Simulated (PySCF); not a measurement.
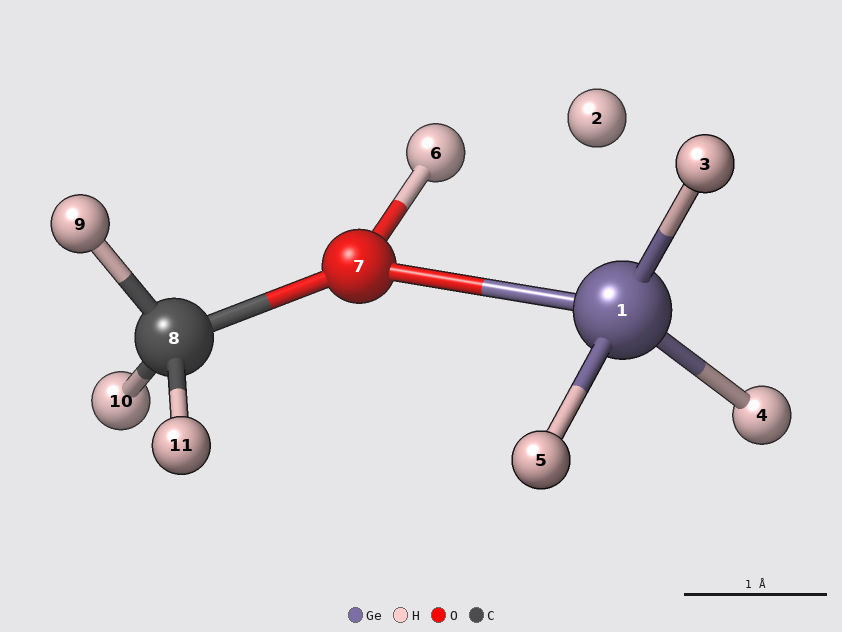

Source: calculation with PySCF.

The atoms are numbered. Geometry: start.

What are the angles H3–Ge1–O7, H5–Ge1–O7, Ge1–O7–H6, Ge1–O7–C8, H6–O7–C8, O7–C8–H9, O7–C8–H11?

```json
{"angle": "H3–Ge1–O7", "degrees": "118.3"}
{"angle": "H5–Ge1–O7", "degrees": "88.8"}
{"angle": "Ge1–O7–H6", "degrees": "83.7"}
{"angle": "Ge1–O7–C8", "degrees": "138.0"}
{"angle": "H6–O7–C8", "degrees": "138.3"}
{"angle": "O7–C8–H9", "degrees": "110.0"}
{"angle": "O7–C8–H11", "degrees": "108.0"}
```

Timing: the PBE0-D4/def2-SVP run behind this (11 atoms in its input) took 61 s of wall time on 4 threads of AMD EPYC 9R45. The host was shared with other jobs, which can slow a run.
